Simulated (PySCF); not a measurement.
**C$_{2}$H$_{4}$F$_{2}$O: geometry relaxation**

- system: C$_{2}$H$_{4}$F$_{2}$O (2,2-difluoroethanol), SMILES OCC(F)F
- method: PBE0-D3(BJ)/def2-SVP geometry optimisation, gas phase (PySCF 2.14.0)

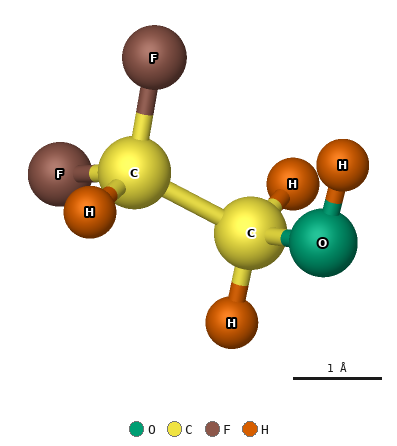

The structure as given in the input (ball-and-stick view, seen at an oblique angle).

**Results in brief**

| quantity | value |
| --- | --- |
| outcome | converged |
| total energy | −352.893838 hartree |
| dipole moment | 0.41 D |
| point group | C1 |
| hardware | 1 CPU thread, shared host |
| wall time | 13 s |
| peak memory | 0.39 GiB |

**Input**
```
{"job": {"xc": "PBE0", "basis": "def2-SVP", "d3": "d3bj", "grid": 1, "kind": "geom"}, "charge": 0, "multiplicity": 1}
O      1.463010    -0.008084     0.689233
C      0.545868    -0.346994    -0.309554
C     -0.879880     0.046347     0.087527
F     -0.994907     1.401016     0.103539
F     -1.774022    -0.405021    -0.819135
H      1.461162     0.949548     0.812823
H      0.784598     0.132201    -1.269214
H      0.589274    -1.431977    -0.427668
H     -1.167978    -0.325049     1.082091
```

The first line tells a small driver script what to run in PySCF; the rest is the geometry in Å.

Run as:
```bash
OMP_NUM_THREADS=1 python <driver script> task.json out
```

**Output**
```
step   0  E = -352.89267923  max force = 0.012755
step   1  E = -352.89313656  max force = 0.013876
step   2  E = -352.89375342  max force = 0.003512
step   3  E = -352.89382686  max force = 0.001239
step   4  E = -352.89383752  max force = 0.000422
optimisation converged
```

**Trajectory as extended XYZ (Å, eV, eV/Å), 5 frames, from step=0 to step=4**
```
9
Properties=species:S:1:pos:R:3:forces:R:3 step=0 energy=-9602.69892
O     1.4630   -0.0081    0.6892   -0.0396   0.0357   0.1001
C     0.5459   -0.3470   -0.3095   -0.3458   0.4648   0.6559
C    -0.8799    0.0464    0.0875    0.0959   0.0881  -0.4446
F    -0.9949    1.4010    0.1035    0.2585  -0.0319   0.1269
F    -1.7740   -0.4050   -0.8191    0.1855  -0.1356  -0.0047
H     1.4612    0.9496    0.8128   -0.0861  -0.0877  -0.1302
H     0.7846    0.1322   -1.2692   -0.1043   0.0159  -0.3136
H     0.5893   -1.4320   -0.4277   -0.0519  -0.2471  -0.1238
H    -1.1680   -0.3251    1.0821    0.0879  -0.1021   0.1340
9
Properties=species:S:1:pos:R:3:forces:R:3 step=1 energy=-9602.71136
O     1.3051   -0.8919    0.0605    0.0054  -0.1059  -0.0592
C     0.0423   -0.5518   -0.4376    0.7135  -0.1707  -0.2605
C    -0.5628    0.5225    0.4224   -0.0171  -0.0153   0.2127
F     0.2808    1.5947    0.4432   -0.1280  -0.1100  -0.1360
F    -1.7430    0.9161   -0.0828   -0.1451   0.1222   0.0074
H     1.8647   -0.1090    0.0001   -0.0490   0.0142   0.0223
H     0.0890   -0.1926   -1.4880   -0.1224   0.0855   0.1204
H    -0.5611   -1.4723   -0.4423   -0.1771   0.1587   0.1460
H    -0.6909    0.1943    1.4702   -0.0801   0.0213  -0.0530
9
Properties=species:S:1:pos:R:3:forces:R:3 step=2 energy=-9602.72815
O     1.3234   -0.9094    0.0459   -0.1806   0.0393  -0.1031
C     0.0619   -0.5498   -0.4400    0.1723  -0.1294   0.0188
C    -0.5648    0.5169    0.4250    0.1153   0.0820   0.0321
F     0.2610    1.5989    0.4250   -0.0037   0.0142   0.0244
F    -1.7527    0.9041   -0.0753   -0.0562  -0.0588  -0.0327
H     1.8817   -0.1251    0.0013    0.0049   0.0267   0.0235
H     0.0824   -0.1716   -1.4816   -0.0044   0.0219   0.0245
H    -0.5716   -1.4484   -0.4272   -0.0416   0.0007   0.0109
H    -0.6971    0.1945    1.4726   -0.0060   0.0032   0.0015
9
Properties=species:S:1:pos:R:3:forces:R:3 step=3 energy=-9602.73015
O     1.3228   -0.9137    0.0393   -0.0317   0.0165  -0.0584
C     0.0653   -0.5513   -0.4409    0.0185  -0.0145   0.0637
C    -0.5594    0.5176    0.4253    0.0369   0.0207  -0.0015
F     0.2592    1.6050    0.4237   -0.0211  -0.0206   0.0048
F    -1.7516    0.8909   -0.0786   -0.0236  -0.0071  -0.0087
H     1.8785   -0.1264    0.0078    0.0090  -0.0004   0.0202
H     0.0805   -0.1655   -1.4790    0.0056  -0.0020  -0.0220
H    -0.5780   -1.4436   -0.4250   -0.0052   0.0001  -0.0073
H    -0.6931    0.1971    1.4731    0.0115   0.0073   0.0092
9
Properties=species:S:1:pos:R:3:forces:R:3 step=4 energy=-9602.73044
O     1.3230   -0.9159    0.0340    0.0140  -0.0023  -0.0148
C     0.0659   -0.5511   -0.4408   -0.0113   0.0167   0.0217
C    -0.5583    0.5181    0.4257    0.0082  -0.0007  -0.0101
F     0.2567    1.6070    0.4225   -0.0052  -0.0026  -0.0048
F    -1.7525    0.8864   -0.0795   -0.0018  -0.0042   0.0123
H     1.8794   -0.1285    0.0137   -0.0063  -0.0010   0.0072
H     0.0796   -0.1639   -1.4791   -0.0017  -0.0052  -0.0088
H    -0.5797   -1.4420   -0.4255    0.0031  -0.0002  -0.0044
H    -0.6899    0.1999    1.4747    0.0009  -0.0005   0.0018
```

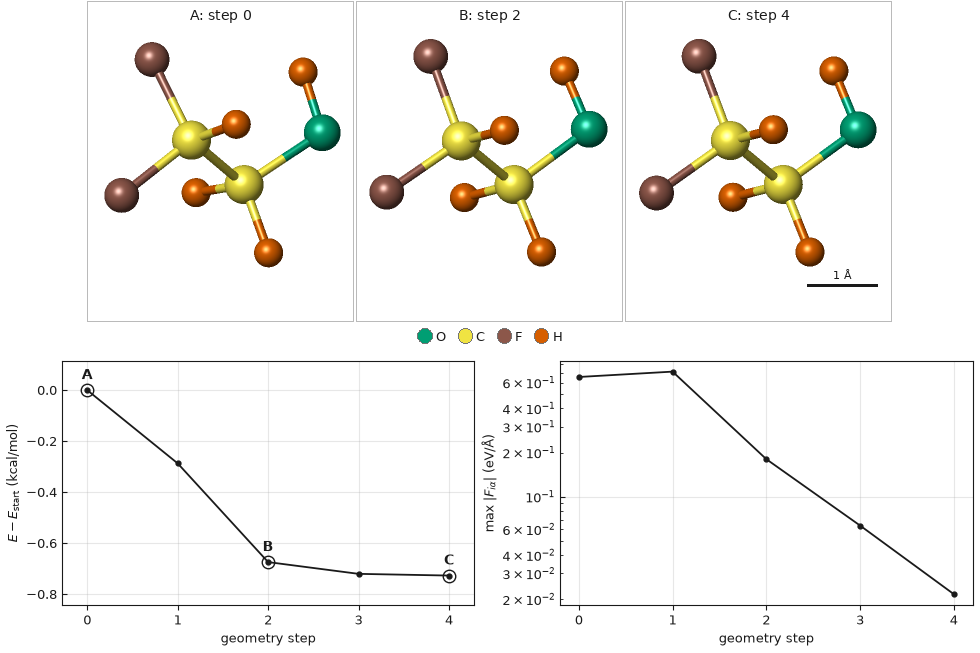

Frames of the relaxation (ball-and-stick view, seen at a tilt) above the curves, on which the letters mark them (steps are counted from 0).

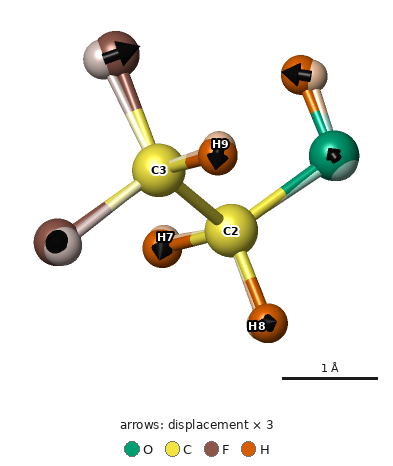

Start (faint) and end (solid) with the displacements as black arrows, magnified 3 times (ball-and-stick view, seen at a tilt). The two geometries are laid on each other by the best rigid fit. The atom that moves furthest after the best rigid fit is F4 (0.14 Å). Largest moves by element: F 0.14 Å, H 0.11 Å, O 0.06 Å, C 0.03 Å. Distances before and after: C2–C3 1.531 → 1.511 Å, C2–H7 1.099 → 1.108 Å, C2–H8 1.092 → 1.100 Å, O1–C2 1.398 → 1.392 Å. The energy falls by 0.73 kcal/mol in 4 geometry steps. The largest force component goes from 0.66 to 0.022 eV/Å. (Atoms are counted from 1 in the order of the input.)

Hardware: one thread of Arm Neoverse V1. The machine was shared with other jobs.
